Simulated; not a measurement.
**Structural relaxation of random alloy of the diamond Si-Ge line, x = 0.75 (64 atoms)**

How does random alloy of the diamond Si-Ge line, x = 0.75 (64 atoms) relax, and what do bonds, charges and levels look like afterwards?

Calculated with an electronic-structure code; Kohn-Sham DFT, PBE, PAW (set soft_2), plane waves.

## 1. Set-up

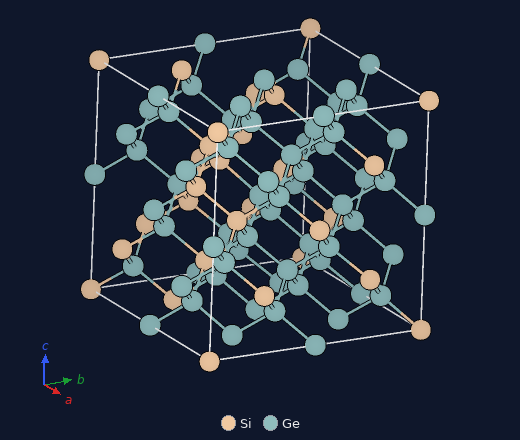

The starting structure, seen slightly off an axis (silicon light orange, germanium teal). Bonds to atoms that aren't drawn are left out. Some periodic images of atoms are drawn too.

The cell holds 64 atoms: 16 Si and 48 Ge. Its edges and angles: a = 11.374 Å, b = 11.374 Å, c = 11.374 Å, α = 90.0°, β = 90.0°, γ = 90.0°. It derives from Si (diamond Si-Ge) and Ge, repeated 2×2×2. Diamond Si-Ge: 64 atoms, 48 of 64 Si sites given to Ge at random, cell and internal coordinates interpolated linearly between the end members (Vegard's rule); not relaxed, displaced by a Gaussian of 0.02 Å. Lattice constants are starting values near those of PBE.

Limits known from the start: The host structure and its lattice constant were typed by rule, without a check against the phase diagram. Only the Γ point is sampled in the main run, in a cell whose shortest periodic width is 11 Å.

## 2. Single point at the start

A single point comes first, to see the forces before anything moves.

input.yaml

```yaml
crystal:
  lattice:
    - [11.3745, 0.0, 0.0]
    - [0.0, 11.3745, 0.0]
    - [0.0, 0.0, 11.3745]
  atoms:
    - { symbol: Si, position: [0.00286, 0.99892, 0.99907] }
    - { symbol: Ge, position: [0.12311, 0.12652, 0.12095] }
    - { symbol: Si, position: [0.00307, 0.24866, 0.25056] }
    - { symbol: Si, position: [0.12456, 0.37757, 0.37138] }
    - { symbol: Si, position: [0.24943, 0.99932, 0.25199] }
    - { symbol: Ge, position: [0.37307, 0.1247, 0.37346] }
    - { symbol: Si, position: [0.25007, 0.25102, 0.99806] }
    - { symbol: Ge, position: [0.37701, 0.37659, 0.12588] }
    - { symbol: Ge, position: [0.00158, 0.9988, 0.49978] }
    - { symbol: Ge, position: [0.12335, 0.12453, 0.62593] }
    - { symbol: Ge, position: [0.99878, 0.2493, 0.74879] }
    - { symbol: Ge, position: [0.12351, 0.37382, 0.87498] }
    - { symbol: Ge, position: [0.24804, 0.00041, 0.75292] }
    - { symbol: Ge, position: [0.3763, 0.12466, 0.87344] }
    - { symbol: Ge, position: [0.24869, 0.25298, 0.50009] }
    - { symbol: Si, position: [0.37388, 0.37534, 0.62869] }
    - { symbol: Ge, position: [0.00021, 0.50109, 0.00053] }
    - { symbol: Ge, position: [0.12438, 0.62299, 0.12439] }
    - { symbol: Si, position: [0.99963, 0.75103, 0.25148] }
    - { symbol: Ge, position: [0.12664, 0.8755, 0.37656] }
    - { symbol: Ge, position: [0.24867, 0.5022, 0.2509] }
    - { symbol: Ge, position: [0.37448, 0.62586, 0.37487] }
    - { symbol: Ge, position: [0.25199, 0.75267, 0.00384] }
    - { symbol: Ge, position: [0.37254, 0.87246, 0.12411] }
    - { symbol: Si, position: [0.00028, 0.50154, 0.50055] }
    - { symbol: Si, position: [0.12144, 0.62446, 0.62646] }
    - { symbol: Si, position: [0.0004, 0.75134, 0.74961] }
    - { symbol: Ge, position: [0.12465, 0.87533, 0.87572] }
    - { symbol: Ge, position: [0.25035, 0.50021, 0.74882] }
    - { symbol: Si, position: [0.37566, 0.62521, 0.87699] }
    - { symbol: Si, position: [0.25211, 0.75033, 0.49934] }
    - { symbol: Ge, position: [0.37388, 0.87574, 0.62514] }
    - { symbol: Ge, position: [0.4994, 8.0e-05, 0.99891] }
    - { symbol: Ge, position: [0.62623, 0.12421, 0.12715] }
    - { symbol: Si, position: [0.50071, 0.25104, 0.24807] }
    - { symbol: Ge, position: [0.6253, 0.3763, 0.37332] }
    - { symbol: Ge, position: [0.74953, 6.0e-05, 0.24759] }
    - { symbol: Ge, position: [0.87555, 0.12649, 0.37349] }
    - { symbol: Ge, position: [0.75062, 0.24769, 0.99993] }
    - { symbol: Ge, position: [0.87216, 0.37697, 0.12572] }
    - { symbol: Ge, position: [0.49996, 0.99864, 0.50224] }
    - { symbol: Si, position: [0.62846, 0.12173, 0.62717] }
    - { symbol: Si, position: [0.50286, 0.25059, 0.74789] }
    - { symbol: Ge, position: [0.62652, 0.37468, 0.87394] }
    - { symbol: Ge, position: [0.74784, 0.00097, 0.75139] }
    - { symbol: Ge, position: [0.8739, 0.12592, 0.87299] }
    - { symbol: Si, position: [0.75141, 0.25008, 0.49967] }
    - { symbol: Ge, position: [0.87482, 0.37653, 0.62632] }
    - { symbol: Ge, position: [0.50093, 0.50024, 0.00014] }
    - { symbol: Ge, position: [0.62609, 0.62541, 0.1262] }
    - { symbol: Ge, position: [0.49945, 0.74572, 0.25183] }
    - { symbol: Ge, position: [0.62885, 0.87578, 0.37482] }
    - { symbol: Ge, position: [0.74976, 0.49979, 0.25003] }
    - { symbol: Ge, position: [0.87303, 0.62409, 0.37325] }
    - { symbol: Ge, position: [0.75044, 0.74948, 0.00087] }
    - { symbol: Ge, position: [0.87469, 0.87673, 0.12538] }
    - { symbol: Ge, position: [0.50385, 0.49667, 0.49886] }
    - { symbol: Ge, position: [0.62659, 0.62945, 0.62456] }
    - { symbol: Ge, position: [0.50008, 0.7496, 0.75234] }
    - { symbol: Ge, position: [0.62449, 0.8762, 0.87444] }
    - { symbol: Ge, position: [0.74776, 0.50055, 0.75088] }
    - { symbol: Ge, position: [0.87727, 0.62481, 0.87391] }
    - { symbol: Ge, position: [0.75099, 0.75042, 0.50049] }
    - { symbol: Ge, position: [0.87487, 0.87704, 0.62565] }
kpoints:
  mp_grid: { grid: [1, 1, 1] }
hamiltonian:
  xc: pbe
scf:
  occupations: { method: fermi_dirac, width: 0.025 }
output:
  forces: true
```

Started as:

```
$ dft run input.yaml --threads 4 --pin off --max-ram 8192MiB --backend cpu --events-out ev --progress --plain --runs-dir out
```

Numbers of over 12 decimals in the logs are rounded to 6 here.

Log:

```text
Engine: dft, aarch64-unknown-linux-gnu
Pseudopotentials: kind: paw
Pseudopotential: Si, paw, valence charge 4, recommended cutoff 420 eV (normal), Si.paw
Pseudopotential: Ge, paw, valence charge 14, recommended cutoff 420 eV (normal), Ge.paw
Functional definition: PBE
  parameter kappa = 0.804
  parameter beta = 0.066725
  exchange = pbe_x(kappa = kappa, mu = beta*pi^2/3)
  correlation = pbe_c(beta = beta)
Crystal: 64 atoms, lattice volume = 1471.624 Å³
Basis set: ecut = 420 eV, 28671 PW (Γ), exchange–correlation on 160×160×160 points (8 copies of the dense FFT grid, shifted against one another)
Bands: 432, of which v1, the nominal top of the filled ones, is band 368 counted from 1 (367 counted from 0)
Symmetry: 1 space group operations
Space group: P1 (ITA 1), of the structure as read, at distance tolerance 1.1e-4 Å
k-points: 1
Non-local potential: Si, projectors of the file, l = 0: 2, l = 1: 2, l = 2: 2
Non-local potential: Ge, projectors of the file, l = 0: 2, l = 1: 2, l = 2: 3, l = 3: 1
PAW form: soft (Blöchl's): semilocal exchange-correlation on the pseudo side does not see the compensation charge
PAW one-centre angular grid: Si, 110 points (default); XC on 64 Gauss nodes
PAW one-centre angular grid: Ge, 590 points (default); XC on 64 Gauss nodes
Initial density: superposition of atomic densities (neutral atoms: chi_scale 0, normalization atom), corrected by the library's trained network
Initial wavefunctions: pseudopotential atomic-orbital guess
Functional: x = pbe(κ = 0.804, μ = 0.219515), c = pbe(β = 0.066725)
SCF iter   1: F=—  HF=-216322.064531 eV  |F-HF|=—  |Δ(HF+E_count)|=         —  Δρ=2.09e-3  dr2=5.82e-2  ethr=1.77e-3  ⟨swp⟩=6.0  Hψ=1471  notcnv=0  defer=34
preconditioner: auto → LDOS  [insulator: Δε(μ)=0.163 eV  Ē_g=20.463 eV  σ=0.025 eV  W_gap=0.93  n_scr=364 (ndim 8)  ℏωp=26.3 eV  f_vac=0.038  D(μ)=6.52/eV (n_scr^D=18)  ε∞_Penn≈2.6  β→1.0]
SCF iter   2: F=—  HF=-216322.047110 eV  |F-HF|=—  |Δ(HF+E_count)|=   1.74e-2  Δρ=1.10e-3  dr2=1.96e-2  ethr=7.90e-6  ⟨swp⟩=2.0  Hψ=882  notcnv=0  defer=47
SCF iter   3: F=—  HF=-216322.036051 eV  |F-HF|=—  |Δ(HF+E_count)|=   1.11e-2  Δρ=3.39e-4  dr2=3.07e-3  ethr=2.66e-6  ⟨swp⟩=2.0  Hψ=770  notcnv=0  defer=41
automatic band count: iteration 3 solves 426 bands in place of 432: the levels show a gap, and the empty bands left out lie too high to hold charge; the band table lists the bands solved (type scf.n_extra_bands for more)
SCF iter   4: F=—  HF=-216322.034641 eV  |F-HF|=—  |Δ(HF+E_count)|=   1.41e-3  Δρ=8.54e-5  dr2=1.65e-4  ethr=4.18e-7  ⟨swp⟩=2.0  Hψ=753  notcnv=0  defer=41
SCF iter   5: F=—  HF=-216322.034571 eV  |F-HF|=—  |Δ(HF+E_count)|=   7.00e-5  Δρ=2.52e-5  dr2=3.07e-5  ethr=2.24e-8  ⟨swp⟩=2.0  Hψ=756  notcnv=0  defer=41
SCF iter   6: F=—  HF=-216322.036156 eV  |F-HF|=—  |Δ(HF+E_count)|=   1.58e-3  Δρ=6.58e-6  dr2=1.22e-6  ethr=4.17e-9  ⟨swp⟩=2.0  Hψ=511  notcnv=0  defer=41
SCF iter   7: F=-216322.036156 eV  HF=-216322.036156 eV  |F-HF|=9.05e-9  |Δ(HF+E_count)|=   5.09e-7  Δρ=1.74e-6  dr2=7.40e-8  ethr=1.36e-11  ⟨swp⟩=2.0  Hψ=1553  notcnv=0
SCF 1 converged in 7 iterations: F = -216322.036156 eV  dr2 = 7.40e-8
  greatest PAW one-centre occupation: 0.998 electrons in one spin orbital (limit 2), on the Ge atom at site 9 (counted from 0), in its partial waves of l = 2
SCF converged after 7 iterations
Free energy (F): -216322.036156 eV
Harris-Foulkes:  -216322.036156 eV  (|F-HF|=9.05e-9)
Internal energy: -216322.016616 eV  (E = F + TS)
E sigma→0 (E₀):  -216322.026386 eV
Entropy (-TS):   -0.019540 eV (-0.305 meV/atom)
Fermi energy:    7.662296 eV
--- Per-component energies (eV) ---
  E_band       = -7576.599560
  E_kinetic    = 5978.278310
  E_local      = -132293.590057  (includes V_loc(G=0)·N_el)
  E_nonlocal   = 20519.455835
  E_hartree    = 58581.975040
  E_xc         = -4491.330268
  E_vxc        = -3825.529369  (∫ρ·V_xc dr)
  E_paw        = -105188.916722  (= ΣΔE_a)
  E_vpaw       = -15119.182947  (= ΣTr[D̂ρ^β])
  E_aug_tail   = 0.014269  (compensation charges beyond the density's cutoff)
  E_ewald      = -59427.903024
  E_smearing   = -0.019540  (= −TS)
  E_closure    = -0.000000  (closes the sum)
  Σ components = -216322.036156   (vs F -216322.036156, Δ=0.00e0)
--- Forces (eV/Å), atoms counted from 1 ---
  atom   1  Si    -0.58088617     0.18675283    -0.07214159
  atom   2  Ge     0.46096965    -0.17319434     0.35368535
  atom   3  Si    -0.22372431     0.58209384    -0.07865897
  atom   4  Si    -0.40291136    -0.14296193     0.48485181
  atom   5  Si    -0.12696052     0.10152293    -0.52043901
  atom   6  Ge     0.31421072     0.19681477    -0.16322010
  atom   7  Si     0.22419020    -0.01153805     0.12685932
  atom   8  Ge    -0.36898983    -0.51629486    -0.10710372
  atom   9  Ge    -0.24544735     0.24040739    -0.00187324
  atom  10  Ge     0.21154313     0.10285468    -0.16294281
  atom  11  Ge     0.02226576     0.11700375     0.06494510
  atom  12  Ge     0.33666641    -0.08415848     0.12583515
  atom  13  Ge     0.13413769     0.03123372    -0.34994596
  atom  14  Ge    -0.01945613     0.72537350     0.03750054
[...]
atom  63  Ge     0.23411659     0.12695821    -0.09781182
  atom  64  Ge     0.23368599    -0.31580339     0.21671487
  max |Σ_I F_I| component: 1.11e-5 eV/Å
```

It took 16 s on 4 threads of Arm Neoverse V1, shared host; peak memory 1.9 GiB; 62 s of CPU time.

Reading the cycles: dr2 is the Hartree energy of the density residual (eV), the measure of convergence; HF is the Harris–Foulkes estimate of the energy, which meets the free energy F at convergence.

The run gave:

```
free energy            : -216322.0362 eV
free energy per atom   : -3380.0318 eV/atom
SCF cycles             : 7
r.m.s. force component : 0.3347 eV/Å
longest force          : 1.222 eV/Å
Fermi energy           : 7.662 eV
```

The r.m.s. force component of 0.33 eV/Å sets the starting point.

Length of the force by element:

```
element  coordination  atoms  mean length of the force (eV/Å)  spread  least  most
     Ge           all     48                            0.522   0.263  0.123  1.22
     Si           all     16                            0.504   0.252  0.153  1.11
```

## 3. Cell and atoms relaxed

The cell is relaxed with the atoms, since the starting lattice needn't suit this functional.

Edit input.yaml of step 2 so:

```diff
@@ -15 +15,5 @@
   forces: true
+relax:
+  f_tol: 0.04
+  max_steps: 150
+  cell: {}
```

Log:

```text
[...]
Crystal: 64 atoms, lattice volume = 1471.624 Å³
Basis set: ecut = 420 eV, 28671 PW (Γ), exchange–correlation on 160×160×160 points (8 copies of the dense FFT grid, shifted against one another)
Bands: 442, of which v1, the nominal top of the filled ones, is band 368 counted from 1 (367 counted from 0)
Symmetry: 1 space group operations
[...]
k-points: 1
[...]
SCF iter   1: F=—  HF=-216322.064332 eV  |F-HF|=—  |Δ(HF+E_count)|=         —  Δρ=2.09e-3  dr2=5.81e-2  ethr=1.77e-3  ⟨swp⟩=6.0  Hψ=1621  notcnv=0
[...]
SCF iter   7: F=-216322.036156 eV  HF=-216322.036156 eV  |F-HF|=8.56e-9  |Δ(HF+E_count)|=   5.10e-7  Δρ=1.72e-6  dr2=7.33e-8  ethr=1.36e-11  ⟨swp⟩=2.0  Hψ=1569  notcnv=0
SCF 1 converged in 7 iterations: F = -216322.036156 eV  dr2 = 7.33e-8
[...]
relax step   1: F+E_penalty+E_count = -216322.03615605 eV  Δ(F+E_penalty+E_count) = +0.000e0 eV  max|allowed force component| = 9.740e-1 eV/Å  Δτ_max = 0.0000 Å  P = -0.122 GPa  Ω = 1471.624 Å³  (7 SCF iters, dr2 threshold 1.00e-7 eV, accepted)
[...]
relax step   2: F+E_penalty+E_count = -216322.83318889 eV  Δ(F+E_penalty+E_count) = -7.970e-1 eV  max|allowed force component| = 1.706e-1 eV/Å  Δτ_max = 0.1241 Å  P = +0.034 GPa  Ω = 1465.080 Å³  energy of the carried Pulay correction = +1.051e-3 eV  (6 SCF iters, dr2 threshold 6.40e-6 eV, accepted)
[...]
relax step   3: F+E_penalty+E_count = -216322.88356113 eV  Δ(F+E_penalty+E_count) = -5.037e-2 eV  max|allowed force component| = 1.621e-2 eV/Å  Δτ_max = 0.0336 Å  P = +0.012 GPa  Ω = 1465.605 Å³  energy of the carried Pulay correction = +9.664e-4 eV  (6 SCF iters, dr2 threshold 1.82e-6 eV, accepted)
[...]
relax step   4: F+E_penalty+E_count = -216322.88442006 eV  Δ(F+E_penalty+E_count) = -8.589e-4 eV  max|allowed force component| = 2.540e-3 eV/Å  Δτ_max = 0.0060 Å  P = +0.001 GPa  Ω = 1465.821 Å³  energy of the carried Pulay correction = +9.316e-4 eV  (6 SCF iters, dr2 threshold 2.36e-8 eV, accepted)
[...]
relax step   5: F+E_penalty+E_count = -216322.88349337 eV  Δ(F+E_penalty+E_count) = +9.267e-4 eV  max|allowed force component| = 2.548e-3 eV/Å  Δτ_max = 0.0000 Å  P = +0.000 GPa  Ω = 1465.821 Å³  stress off target by 2.77e-3 GPa  SCF on the basis re-selected at this cell (its energy is not comparable with the rows above)  (4 SCF iters)
basis re-selected at this cell: Δ(F+E_penalty+E_count) = +9.267e-4 eV, ΔP = -0.000 GPa vs the last step (what re-selecting the basis moved, of the pressure what is left beyond the Pulay correction that the steps carried, after the strain that the cell walked since its last selection, [...]
SCF converged after 4 iterations
Free energy (F): -216322.883493 eV
[...]
Internal energy: -216322.872687 eV  (E = F + TS)
E sigma→0 (E₀):  -216322.878090 eV
Entropy (-TS):   -0.010806 eV (-0.169 meV/atom)
Fermi energy:    7.707443 eV
[...]
--- Forces (eV/Å), atoms counted from 1 ---
  atom   1  Si     0.00037974     0.00001183    -0.00023065
  atom   2  Ge     0.00046587    -0.00032005    -0.00115417
  atom   3  Si     0.00051841    -0.00009193     0.00061260
  atom   4  Si     0.00219556    -0.00034482     0.00074349
  atom   5  Si    -0.00034238    -0.00003519     0.00024916
  atom   6  Ge    -0.00177529     0.00035291    -0.00183807
  atom   7  Si    -0.00019839    -0.00062097    -0.00100189
  atom   8  Ge    -0.00031923    -0.00003523    -0.00021537
  atom   9  Ge     0.00006423     0.00076124     0.00093118
  atom  10  Ge    -0.00151473     0.00115688    -0.00084122
  atom  11  Ge    -0.00023483     0.00006115    -0.00064812
  atom  12  Ge    -0.00112860    -0.00013091     0.00031756
  atom  13  Ge    -0.00047149    -0.00008015     0.00097324
  atom  14  Ge    -0.00017591    -0.00050916     0.00059922
[...]
atom  63  Ge    -0.00046853    -0.00013272     0.00008946
  atom  64  Ge     0.00020956    -0.00010709    -0.00135314
  max |Σ_I F_I| component: 1.17e-6 eV/Å
--- Stress (GPa, compression-positive) ---
        0.001223       0.000835       0.001785
        0.000835      -0.000528      -0.001296
        0.001785      -0.001296       0.000669
  P = ⅓ Tr σ = 0.0005 GPa (0.005 kbar)
--- Relaxed structure (4 steps of the walk, 4 accepted, 1 SCFs on fresh bases) ---
  F+E_penalty+E_count = -216322.88349337 eV   max|allowed force component| = 2.548e-3 eV/Å   (the final SCF, on the basis selected at the relaxed cell)
  cell:  # Å, volume = 1465.8207 Å³
    - [11.359365, 0.00116649, 0.00174916]
    - [0.00116649, 11.359303, -0.000604576]
    - [0.00174916, -0.000604576, 11.359917]
  atoms:
    - { symbol: Si, position: [0.00166772, 0.999761, 1.000936] }
    - { symbol: Ge, position: [0.125229, 0.125966, 0.125889] }
    - { symbol: Si, position: [0.00257165, 0.252468, 0.253485] }
    - { symbol: Si, position: [0.121780, 0.376003, 0.376585] }
[...]
- { symbol: Ge, position: [0.877360, 0.873904, 0.626677] }
```

Elapsed: 79 s, on 4 threads; peak memory 2 GiB.

Relaxation path:

```
step  energy less that of the first step (eV)  largest force component (eV/Å)  pressure (GPa)  volume (Å³)
   1                                   0.0000                          0.9740           -0.12      1471.62
   2                                  -0.7970                          0.1706            0.03      1465.08
   3                                  -0.8474                          0.0162            0.01      1465.60
   4                                  -0.8483                          0.0025            0.00      1465.82
  5*                                  -0.8473                          0.0025            0.00      1465.82
```

Relaxation steps marked * repeat the geometry before them on a plane-wave basis chosen anew for their cell, so energy and pressure can jump there.

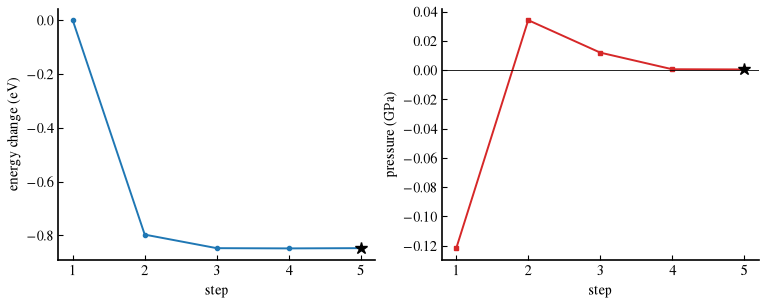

Energy and pressure along the relaxation. Stars mark steps on a basis chosen anew.

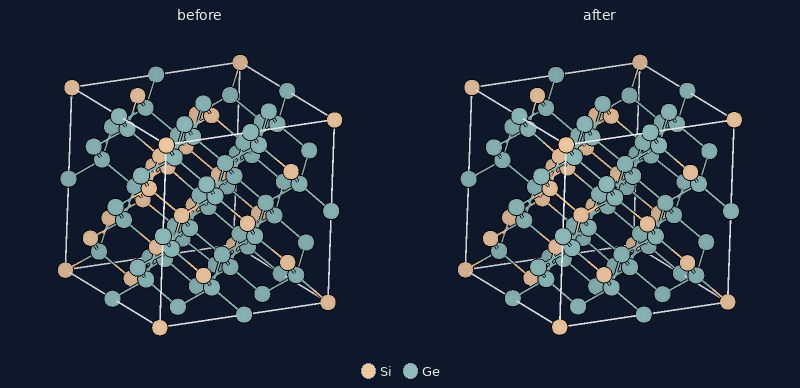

The structure before and after the relaxation, drawn at the same scale. Bonds to atoms that aren't drawn are left out.

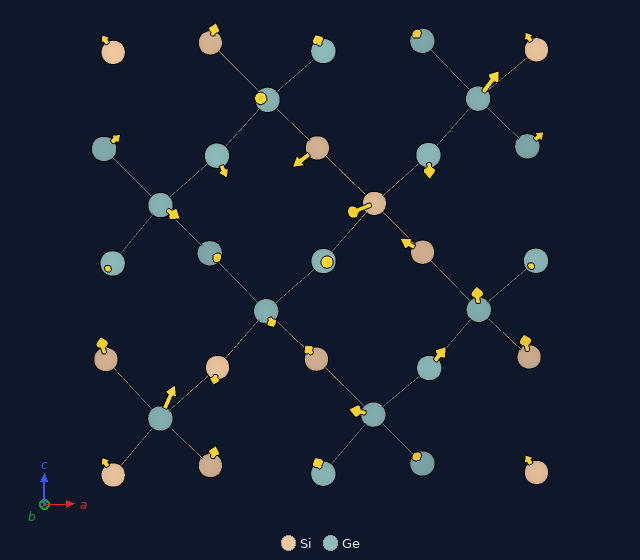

Displacements in the relaxation, exaggerated, measured against the changing cell; the longest in the cell stands for 0.11 Å. Drawn is a slice 5 Å thick, seen along the normal of the ac plane. Bonds to atoms that aren't drawn are left out.

```
     cell as run  before   after  change
           a (Å)  11.374  11.359  -0.1 %
           b (Å)  11.374  11.359  -0.1 %
           c (Å)  11.374  11.360  -0.1 %
           β (°)   90.00   89.98  -0.0 %
           γ (°)   90.00   89.99  -0.0 %
volume (Å³/atom)   22.99   22.90  -0.4 %
```

The atoms that moved most (Å, as changes of fractional coordinates times the final cell):

```
atom      dx      dy      dz  length
Si42  -0.043   0.097  -0.028   0.110
Ge54   0.091   0.010   0.020   0.094
Ge36  -0.019  -0.072   0.032   0.082
Ge40   0.066  -0.043   0.022   0.081
Ge57  -0.068  -0.001   0.043   0.081
Ge23  -0.019  -0.046  -0.060   0.077
Ge48   0.018  -0.015  -0.073   0.076
Si31  -0.063  -0.022   0.024   0.072
```

The relaxation changed the energy by -13.2 meV/atom, and atoms moved by 0.053 Å r.m.s., 0.11 Å at most.

(Continued in part 2 of 3.)

[Logs are printed without paths, hosts, clocks, repeated set-up lines and the standing remarks that a program may print on its own settings, such as how far it seeks lower states.]

[Hosts, paths, dates, database ids (printed as entryN), source tags and the programs' standing remarks are cut or masked in the printed files.]
